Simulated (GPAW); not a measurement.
B vacancy in BP (monolayer), P K edge of atom 13, with 3 B at 1.88 Å (trigonal planar). Method: GPAW, PBE, excited-electron core hole (neutral cell), 13-atom cell with 8.5 Å between holes, 4×4×1 k points, dipole transitions, Gaussian full width 0.9 eV up to 4 eV, rising linearly to 3.5 eV at 25 eV.

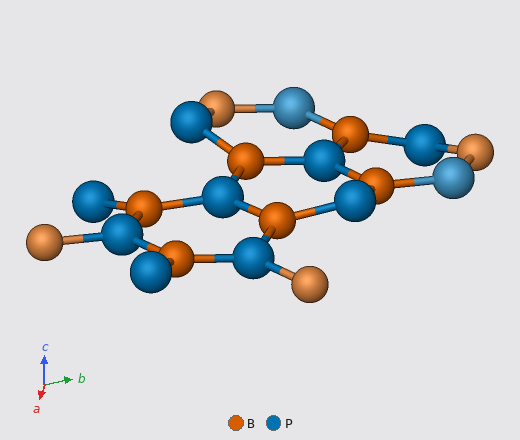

The structure (boron orange, phosphorus blue). Some periodic images of atoms are drawn too.

```xyz
13
Lattice="-8.0250 2.7799 0.0000 1.6050 -8.3398 0.0000 0.0000 0.0000 10.4000" Properties=species:S:1:pos:R:3
B    -3.1539    0.0361    5.0430
B    -6.4526    0.0124    5.2403
B    -1.5536   -2.7700    5.3056
B    -4.8196   -2.7969    5.2456
B    -0.0179   -5.6390    5.0475
B    -3.2781   -5.5190    5.2025
P    -4.8935   -4.6471    5.6236
P     0.0972   -7.4606    4.5579
P    -4.7994    0.9370    5.2054
P     0.0182   -1.8118    5.6883
P    -3.1918   -1.8482    5.2004
P    -6.4406   -1.8553    5.0940
P    -1.6103   -4.6464    5.1769
```

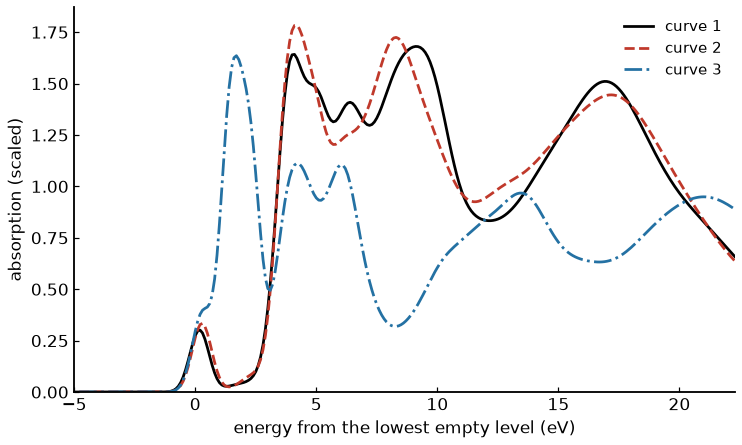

Energy from the lowest empty level; a common scale on which the isotropic spectrum has a mean of 1 over the first 20 eV.

Question: The curves are for the electric vector along different Cartesian axes of the cell as given, for this one atom. Which is which?

Curve 1: along y, main maxima 0.2 eV (0.30), 4.1 eV (1.64), 9.1 eV (1.68) and 16.9 eV (1.51). Curve 2: along x, main maxima 0.3 eV (0.33), 4.2 eV (1.78), 8.3 eV (1.72) and 17.2 eV (1.44). Curve 3: along z, main maxima 1.7 eV (1.64), 4.2 eV (1.11) and 6.0 eV (1.10). A K edge sees empty p states on the absorber. Each direction probes the empty orbitals that point along it. The hole lies in one spin channel, while the script sums the empty states of both and takes the lower zero; where the two channels are split, this blurs and shifts the curve. The cell shows no gap over 0.35 eV; the host's own band filling, the defect's levels or the functional may be the cause.

What the underlying runs cost (GPAW, PBE, spin-polarised, B6P7, 13 atoms, cutoff 400 eV), all on 4 MPI ranks of Arm Neoverse V1, shared host:

| run | k-mesh | spectrum's k-mesh | empty bands | core hole | wall time |
| --- | --- | --- | --- | --- | --- |
| SCF | 4×4×1 | – | – | – | 86 s |
| core-level spectrum | 3×3×1 | 4×4×1 | 182 | XCH | 9.2 min |

[Banner, clock and machine lines of the logs are left out without a mark of their own.]

[Logs are printed without paths, hosts, clocks, repeated set-up lines and the standing remarks that a program may print on its own settings, such as how far it seeks lower states.]

[Hosts, paths, dates, database ids (printed as entryN), source tags and the programs' standing remarks are cut or masked in the printed files.]

[Lists of maxima count a maximum above −3 eV only where it reaches 4 % of the highest in the window and stands out from its surroundings by 2 % of it (1.5 % where it reaches 55 %); shoulders and weaker maxima are passed over, and of the rest the first, up to two pre-edge ones and the few strongest are named.]
